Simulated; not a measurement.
# GaN/AlN superlattices of n and n bilayers along [0001]: modes against thickness, part 2 of 2

Aim: how do the zone-centre modes of GaN/AlN superlattices of n and n bilayers along [0001] change with n?

DFT PBEsol, scalar-relativistic, plane waves, PAW; PAW set soft_1.

So far. Step 3 (A member of the series: n = 1): The largest force component left is 0.39 meV/Å. Step 4 (Zone-centre modes of the member: n = 1): Without the field, and with the three translations set apart, the lowest mode of the cell is real, 181 cm⁻¹, and the highest lies at 698.0 cm⁻¹.

The structure was built from a prototype and need not be the compound's stable phase.

## 5. First relaxation: n = 4

The cell for n = 4 and its atoms are relaxed.

System of this step: AlGaN2. It takes space group P3m1 (No. 156, trigonal). Conventional cell: a = 3.150 Å, b = 3.150 Å, c = 20.340 Å, α = 90.00°, β = 90.00°, γ = 120.00°. Nearest to Ga lie 4 N at 1.92 Å. Nearest to N lie 4 Ga at 1.92 Å. N has 4 Ga at 1.92 Å nearest. Nearest to N lie 4 Ga at 1.92 Å. Farther neighbours and most contacts between anions are not listed.

Contents of input.yaml:

```yaml
crystal:
  lattice:
    - [3.15, 0.0, 0.0]
    - [-1.575, 2.72798, 0.0]
    - [0.0, 0.0, 20.34]
  atoms:
    - { symbol: Ga, position: [0.333333, 0.666667, 0.0] }
    - { symbol: "N", position: [0.333333, 0.666667, 0.0945] }
    - { symbol: Ga, position: [0.666667, 0.333333, 0.125] }
    - { symbol: "N", position: [0.666667, 0.333333, 0.2195] }
    - { symbol: Ga, position: [0.333333, 0.666667, 0.25] }
    - { symbol: "N", position: [0.333333, 0.666667, 0.3445] }
    - { symbol: Ga, position: [0.666667, 0.333333, 0.375] }
    - { symbol: "N", position: [0.666667, 0.333333, 0.4695] }
    - { symbol: Al, position: [0.333333, 0.666667, 0.5] }
    - { symbol: "N", position: [0.333333, 0.666667, 0.5945] }
    - { symbol: Al, position: [0.666667, 0.333333, 0.625] }
    - { symbol: "N", position: [0.666667, 0.333333, 0.7195] }
    - { symbol: Al, position: [0.333333, 0.666667, 0.75] }
    - { symbol: "N", position: [0.333333, 0.666667, 0.8445] }
    - { symbol: Al, position: [0.666667, 0.333333, 0.875] }
    - { symbol: "N", position: [0.666667, 0.333333, 0.9695] }
kpoints:
  mp_grid: { grid: [9, 9, 2] }
hamiltonian:
  xc: pbesol
  pseudopotentials: { kind: paw, paw: { folder: soft_1 }, xc_functional: pbe }
scf:
  occupations: { method: gaussian, width: 0.02 }
output:
  forces: true
  stress: true
  eigenvalues: true
relax:
  adjacent_minimum: "off"
  f_tol: 0.004
  max_steps: 80
  cell: { stress_tol: 0.04 }
```

Started as:

```bash
$ dft run input.yaml --threads 8 --pin off --max-ram 20480MiB --backend cpu --events-out ev --progress --plain --runs-dir out
```

Numbers of over 12 decimals in the logs are rounded to 6 here.

The log of the run:

```text
[...]
Crystal: 16 atoms, lattice volume = 174.784 Å³
Basis set: ecut = 420 eV, 3367 PW (Γ), exchange–correlation on 48×48×288 points (8 copies of the dense FFT grid, shifted against one another)
Bands: 68, of which v1, the nominal top of the filled ones, is band 52 counted from 1 (51 counted from 0)
Symmetry: 6 space group operations
[...]
- { symbol: Al, position: [0.333333, 0.666667, 0.504292] }
    - { symbol: N, position: [0.333333, 0.666667, 0.597562] }
    - { symbol: Al, position: [0.666667, 0.333333, 0.626294] }
    - { symbol: N, position: [0.666667, 0.333333, 0.719501] }
    - { symbol: Al, position: [0.333333, 0.666667, 0.748225] }
    - { symbol: N, position: [0.333333, 0.666667, 0.841436] }
    - { symbol: Al, position: [0.666667, 0.333333, 0.870066] }
    - { symbol: N, position: [0.666667, 0.333333, 0.963360] }
[key lines of the parts left out:]
SCF converged after 8 iterations
Free energy (F): -20115.165584 eV
Fermi energy:    9.893618 eV
P = ⅓ Tr σ = -0.0039 GPa (-0.039 kbar)
```

Wall time 45 s (8 threads of Arm Neoverse V1, shared host); peak memory 0.92 GiB; 5.6 min of CPU time.

The steps of the relaxation:

| step | energy less that of the first step (eV) | largest force component (eV/Å) | pressure (GPa) | volume (Å³) |
| --- | --- | --- | --- | --- |
| 1 | 0.0000 | 1.0012 | 0.21 | 174.78 |
| 2 | -0.1128 | 0.4186 | -0.19 | 174.89 |
| 3 | -0.1271 | 0.0997 | -0.01 | 174.70 |
| 4 | -0.1278 | 0.0247 | 0.00 | 174.69 |
| 5 | -0.1279 | 0.0106 | -0.02 | 174.71 |
| 6 | -0.1278 | 0.0479 | 0.10 | 174.60 |
| 7 | -0.1280 | 0.0002 | 0.00 | 174.69 |
| 8* | -0.1279 | 0.0002 | 0.00 | 174.69 |

Relaxation steps marked * repeat the geometry before them on a plane-wave basis chosen anew for their cell, so energy and pressure can jump there. Relaxation step 6 was tried and not accepted.

Forces are held to the 6 operations that the run works with; a distortion that breaks them can't arise in this run.

| conventional cell, symmetrised | before | after | change |
| --- | --- | --- | --- |
| a (Å) | 3.150 | 3.148 | -0.1 % |
| b (Å) | 3.150 | 3.148 | -0.1 % |
| c (Å) | 20.340 | 20.355 | +0.1 % |
| volume (Å³/atom) | 10.92 | 10.92 | -0.1 % |

The atoms that moved most (Å, as changes of fractional coordinates times the final cell):

| atom | dx | dy | dz | length |
| --- | --- | --- | --- | --- |
| N8 | 0.000 | 0.000 | 0.133 | 0.133 |
| N16 | 0.000 | 0.000 | -0.125 | 0.125 |
| Al15 | 0.000 | 0.000 | -0.100 | 0.100 |
| Ga7 | 0.000 | 0.000 | 0.093 | 0.093 |
| Ga1 | 0.000 | 0.000 | -0.090 | 0.090 |
| Al9 | 0.000 | 0.000 | 0.087 | 0.087 |
| N6 | 0.000 | 0.000 | 0.065 | 0.065 |
| N14 | 0.000 | 0.000 | -0.062 | 0.062 |

The relaxed structure:

```cif
data_structure
_symmetry_space_group_name_H-M 'P 1'
_symmetry_Int_Tables_number 1
_cell_length_a 3.1480
_cell_length_b 3.1480
_cell_length_c 20.3552
_cell_angle_alpha 90.000
_cell_angle_beta 90.000
_cell_angle_gamma 120.000
_cell_volume 174.69
loop_
_atom_site_label
_atom_site_type_symbol
_atom_site_fract_x
_atom_site_fract_y
_atom_site_fract_z
_atom_site_occupancy
Ga1 Ga 0.33333 0.66667 0.99558 1
N2 N 0.33333 0.66667 0.09177 1
Ga3 Ga 0.66667 0.33333 0.12349 1
N4 N 0.66667 0.33333 0.21972 1
Ga5 Ga 0.33333 0.66667 0.25145 1
N6 N 0.33333 0.66667 0.34767 1
Ga7 Ga 0.66667 0.33333 0.37956 1
N8 N 0.66667 0.33333 0.47603 1
Al9 Al 0.33333 0.66667 0.50429 1
N10 N 0.33333 0.66667 0.59756 1
Al11 Al 0.66667 0.33333 0.62629 1
N12 N 0.66667 0.33333 0.71950 1
Al13 Al 0.33333 0.66667 0.74823 1
N14 N 0.33333 0.66667 0.84144 1
Al15 Al 0.66667 0.33333 0.87007 1
N16 N 0.66667 0.33333 0.96336 1
```

This step gave:

```yaml
pressure: -0.003887 GPa
gap_on_the_k_mesh: 2.409 eV
volume_per_atom: 10.92 Å³
```

The relaxation ends at 10.92 Å³/atom.

## 6. A member of the series: n = 4

The relaxation for n = 4 is finished with tight tolerances.

Contents of input.yaml:

```yaml
crystal:
  lattice:
    - [3.1479983144, 0.0, 0.0]
    - [-1.5739991572, 2.7262465114, 0.0]
    - [0.0, 0.0, 20.355235876]
  atoms:
    - { symbol: Ga, position: [0.3333333333, 0.6666666667, -0.0044163184] }
    - { symbol: "N", position: [0.3333333333, 0.6666666667, 0.091768038] }
    - { symbol: Ga, position: [0.6666666667, 0.3333333333, 0.1234921556] }
    - { symbol: "N", position: [0.6666666667, 0.3333333333, 0.2197193503] }
    - { symbol: Ga, position: [0.3333333333, 0.6666666667, 0.2514468098] }
    - { symbol: "N", position: [0.3333333333, 0.6666666667, 0.3476690213] }
    - { symbol: Ga, position: [0.6666666667, 0.3333333333, 0.3795573668] }
    - { symbol: "N", position: [0.6666666667, 0.3333333333, 0.4760269406] }
    - { symbol: Al, position: [0.3333333333, 0.6666666667, 0.5042923023] }
    - { symbol: "N", position: [0.3333333333, 0.6666666667, 0.5975617573] }
    - { symbol: Al, position: [0.6666666667, 0.3333333333, 0.6262939478] }
    - { symbol: "N", position: [0.6666666667, 0.3333333333, 0.7195008541] }
    - { symbol: Al, position: [0.3333333333, 0.6666666667, 0.7482250274] }
    - { symbol: "N", position: [0.3333333333, 0.6666666667, 0.8414361734] }
    - { symbol: Al, position: [0.6666666667, 0.3333333333, 0.8700663126] }
    - { symbol: "N", position: [0.6666666667, 0.3333333333, 0.9633602611] }
kpoints:
  mp_grid: { grid: [9, 9, 2] }
hamiltonian:
  xc: pbesol
  pseudopotentials: { kind: paw, paw: { folder: soft_1 }, xc_functional: pbe }
scf:
  occupations: { method: fixed }
output:
  forces: true
  stress: true
  eigenvalues: true
relax:
  adjacent_minimum: "off"
  f_tol: 0.001
  max_steps: 60
  cell: { stress_tol: 0.01 }
```

The log of the run:

```text
[...]
Crystal: 16 atoms, lattice volume = 174.693 Å³
Basis set: ecut = 420 eV, 3369 PW (Γ), exchange–correlation on 48×48×288 points (8 copies of the dense FFT grid, shifted against one another)
Bands: 68, of which v1, the nominal top of the filled ones, is band 52 counted from 1 (51 counted from 0)
Symmetry: 6 space group operations
[...]
- { symbol: N, position: [0.333333, 0.666667, 0.597562] }
    - { symbol: Al, position: [0.666667, 0.333333, 0.6262939478] }
    - { symbol: N, position: [0.666667, 0.333333, 0.7195008541] }
    - { symbol: Al, position: [0.333333, 0.666667, 0.748225] }
    - { symbol: N, position: [0.333333, 0.666667, 0.8414361734] }
    - { symbol: Al, position: [0.666667, 0.333333, 0.8700663126] }
    - { symbol: N, position: [0.666667, 0.333333, 0.963360] }
[key lines of the parts left out:]
SCF converged after 7 iterations
Free energy (F): -20115.165584 eV
Fermi energy:    8.689104 eV
P = ⅓ Tr σ = -0.0039 GPa (-0.039 kbar)
```

Run time: 13 s. Hardware: 8 threads; peak memory 0.9 GiB.

Little changed from the start: no atom moved by 0.005 Å and no cell edge by 0.1 %.

The largest force component left is 0.20 meV/Å.

## 7. Zone-centre modes of the member: n = 4

The zone-centre modes follow for n = 4, with the response to a field.

input.yaml, as its differences from that of step 6:

```diff
@@ -30,9 +30,6 @@
 output:
-  forces: true
-  stress: true
   eigenvalues: true
-relax:
-  adjacent_minimum: "off"
-  f_tol: 0.001
-  max_steps: 60
-  cell: { stress_tol: 0.01 }
+phonons:
+  method: dfpt
+  dielectric: true
+  rigid_motions: translations
```

The log of the run:

```text
[...]
Crystal: 16 atoms, lattice volume = 174.693 Å³
Basis set: ecut = 420 eV, 3369 PW (Γ), exchange–correlation on 48×48×288 points (8 copies of the dense FFT grid, shifted against one another)
Bands: 68, of which v1, the nominal top of the filled ones, is band 52 counted from 1 (51 counted from 0)
Symmetry: 6 space group operations
k-points: 50 of 162 (irreducible under 2 space group operations, time reversal used)
[...]
ω (cm⁻¹)  modes    IR ((D/Å)²/amu)
[...]
optical modes at Γ + LO–TO along q̂ = [0.0000, 1.0000, 0.0000]:
      ω (cm⁻¹)  modes    IR ((D/Å)²/amu)
[...]
optical modes at Γ + LO–TO along q̂ = [0.0000, 0.0000, 1.0000]:
      ω (cm⁻¹)  modes    IR ((D/Å)²/amu)
[...]
736.68      1             0.0000
        785.25      1            12.6111
        828.44      1             0.0308
        857.84      1            85.5780
[key lines of the parts left out:]
SCF converged after 14 iterations
Free energy (F): -20115.165584 eV
Fermi energy:    8.689104 eV
```

The job ended after 9 min (8 threads; peak memory 3.1 GiB; 68 min of CPU time).

This step gave:

* sum-rule residual before enforcement: 2.41e-4 eV/Å²
* miss of the charge sum rule: 0.05949 e
* estimated error of the dielectric tensor: 0.04724
* estimated error of the Born charges: 0.02363 e
* mean high-frequency dielectric constant: 5.184
* largest Born charge (third of the trace): 2.709 e
* mean static dielectric constant: 9.554
* top of the zone-centre spectrum with the field: 857.8 cm⁻¹
* highest mode at the zone centre of this cell (no LO-TO term): 828.5 cm⁻¹
* lowest mode at the zone centre of this cell, translations apart: 69.7 cm⁻¹

Without the LO-TO term. Patterns of degenerate modes are one choice out of their space. Modes at Γ, with each element's share of the kinetic energy; the lowest 24 and highest 6 of 48:

| mode | frequency (cm⁻¹) | symmetry | Ga % | N % | Al % |
| --- | --- | --- | --- | --- | --- |
| 1 | 0.0 | acoustic | 56 | 22 | 22 |
| 2 | 0.0 | acoustic | 56 | 22 | 22 |
| 3 | 0.0 | acoustic | 56 | 22 | 22 |
| 4 | 69.7 | E | 69 | 19 | 12 |
| 5 | 69.7 | E | 69 | 19 | 12 |
| 6 | 74.4 | E | 39 | 25 | 35 |
| 7 | 74.4 | E | 39 | 25 | 35 |
| 8 | 118.8 | E | 70 | 17 | 13 |
| 9 | 118.8 | E | 70 | 17 | 13 |
| 10 | 125.8 | E | 74 | 16 | 10 |
| 11 | 125.8 | E | 74 | 16 | 10 |
| 12 | 141.0 | A1 | 66 | 19 | 15 |
| 13 | 151.6 | E | 28 | 26 | 46 |
| 14 | 151.6 | E | 28 | 26 | 46 |
| 15 | 152.1 | A1 | 36 | 26 | 38 |
| 16 | 193.6 | E | 5 | 30 | 65 |
| 17 | 193.6 | E | 5 | 30 | 65 |
| 18 | 225.3 | E | 1 | 29 | 70 |
| 19 | 225.3 | E | 1 | 29 | 70 |
| 20 | 258.9 | A1 | 74 | 13 | 13 |
| 21 | 282.1 | A1 | 57 | 16 | 27 |
| 22 | 333.3 | A1 | 61 | 11 | 28 |
| 23 | 414.6 | A1 | 13 | 22 | 65 |
| 24 | 499.6 | A1 | 3 | 13 | 83 |
| 43 | 695.4 | A1 | 8 | 91 | 1 |
| 44 | 703.7 | A1 | 5 | 95 | 1 |
| 45 | 736.7 | A1 | 4 | 83 | 13 |
| 46 | 763.0 | A1 | 3 | 76 | 21 |
| 47 | 808.1 | A1 | 2 | 71 | 27 |
| 48 | 828.5 | A1 | 0 | 68 | 31 |

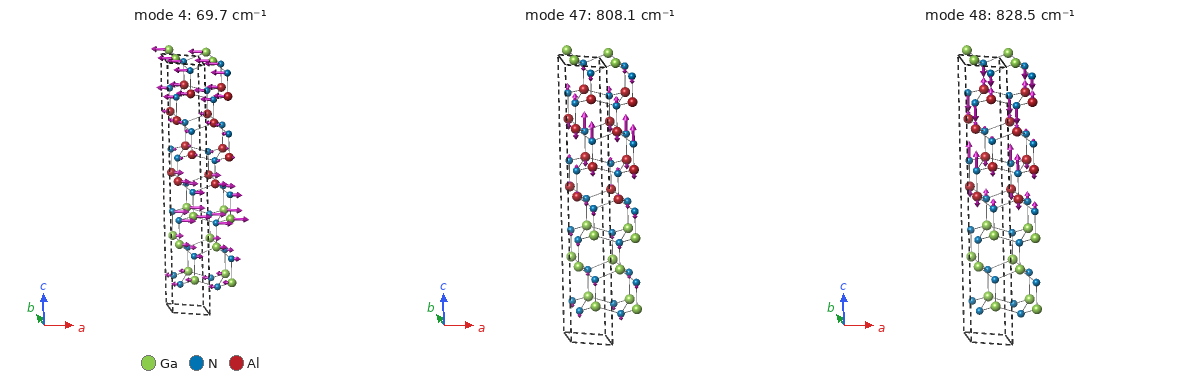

Displacement patterns of modes 4, 47 and 48 at Γ; arrows are exaggerated. 2×2×1 cells are drawn.

Levels of the cell without the LO-TO term. Lines of the infrared spectrum (strongest = 100):

| position (cm⁻¹) | lines merged | relative intensity |
| --- | --- | --- |
| 70 | 1 | 0.0 |
| 74 | 1 | 0.0 |
| 119 | 1 | 0.0 |
| 126 | 1 | 0.0 |
| 141 | 1 | 0.1 |
| 152 | 2 | 0.0 |
| 194 | 1 | 0.0 |
| 225 | 1 | 0.0 |
| 259 | 1 | 0.0 |
| 282 | 1 | 0.1 |
| 333 | 1 | 0.0 |
| 415 | 1 | 1.1 |
| 500 | 1 | 0.7 |
| 558 | 1 | 100 |
| 563 | 1 | 42 |
| 567 | 1 | 46 |
| 570 | 1 | 1.9 |
| 574 | 1 | 0.3 |
| 624 | 1 | 0.5 |
| 627 | 1 | 0.1 |
| 632 | 1 | 46 |
| 637 | 1 | 65 |
| 683 | 1 | 0.1 |
| 695 | 1 | 0.0 |
| 704 | 1 | 0.1 |
| 737 | 1 | 0.0 |
| 763 | 1 | 7.8 |
| 808 | 1 | 6.8 |
| 828 | 1 | 0.0 |

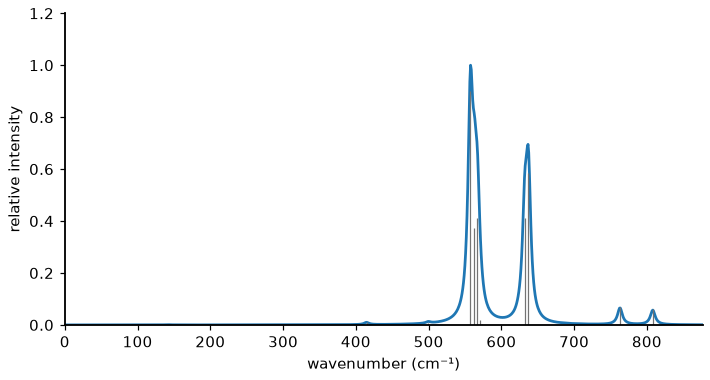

The infrared spectrum, broadened with Lorentzians of width 8 cm⁻¹; bars mark the lines.

Without the field, and with the three translations set apart, the lowest mode of the cell is real, 69.7 cm⁻¹, and the highest lies at 828.5 cm⁻¹.

The log warns of the k mesh: “the force constants stand on the 9×9×2 k-mesh, whose period is 13.71 times the interband length at k = (0.0000, 0.0000, 0.0000), direct gap 2.409 eV, under 14: take them and everything formed from them as unconverged”. So the frequencies of this run count as unconverged too.

## 8. All members side by side

The members are set side by side, also those not shown above.

Levels are modes at the zone centre of the cell, translations apart, without the LO-TO term; they are counted by rank, so a column need not follow one mode. The axis is the Cartesian z axis of the cell. Cells along the series:

| n | atoms in the cell | space group | volume (Å³/atom) | first cell vector (Å) | period along the axis (Å) | lowest level (cm⁻¹) | second level from below (cm⁻¹) | third level from below (cm⁻¹) | highest level (cm⁻¹) | IR-weighted mean mode (cm⁻¹) | gap on mesh (eV) | ε∞ along the axis | ε∞ across the axis, mean | ε0 along the axis | ε0 across the axis, mean | largest Born charge in size, a third of the trace (e) | top mode with the field, highest of q along x, y and z (cm⁻¹) |
| --- | --- | --- | --- | --- | --- | --- | --- | --- | --- | --- | --- | --- | --- | --- | --- | --- | --- |
| 1 | 4 | P3m1 | 10.93 | 3.147 | 5.096 | 181.2 | 414.1 | 562 | 698 | 594.6 | 2.819 | 5.279 | 5.108 | 10.27 | 9.103 | 2.663 | 808.9 |
| 2 | 8 | P3m1 | 10.92 | 3.147 | 10.18 | 116.4 | 135.4 | 204 | 766.1 | 595.3 | 2.708 | 5.287 | 5.113 | 10.4 | 9.092 | 2.705 | 837.7 |
| 3 | 12 | P3m1 | 10.92 | 3.148 | 15.27 | 88.68 | 96.05 | 133.9 | 807.2 | 596 | 2.557 | 5.29 | 5.122 | 10.45 | 9.09 | 2.707 | 851.4 |
| 4 | 16 | P3m1 | 10.92 | 3.148 | 20.36 | 69.7 | 74.36 | 118.8 | 828.5 | 596.4 | 2.409 | 5.296 | 5.129 | 10.47 | 9.094 | 2.709 | 857.8 |

## 9. Summary of results

| Item | Value |
| --- | --- |
| members | 4 |
| highest level (no LO-TO term), n = 1 | 698.0 cm⁻¹ |
| highest level (no LO-TO term), n = 4 | 828.5 cm⁻¹ |

**Reading.** From n = 1 to 4 the lowest level goes from 181.2 to 69.7 cm⁻¹ and the highest from 698.0 to 828.5 cm⁻¹. These are levels by rank and need not be the same mode. The cells are relaxed freely, with no substrate to hold their plane. With the field response the log warns that the k mesh is coarse for the force constants too, so the frequencies are to be taken as unconverged. These are harmonic frequencies at zero temperature: anharmonic shifts, linewidths and thermal expansion are left out. The PAW files were made for PBE; the program adapts parts of them to the functional of the run, but their partial waves stay those of PBE, an approximation that was not tested in this session.

[Logs are printed without paths, hosts, clocks, repeated set-up lines and the standing remarks that a program may print on its own settings, such as how far it seeks lower states.]

[Hosts, paths, dates, database ids (printed as entryN), source tags and the programs' standing remarks are cut or masked in the printed files.]
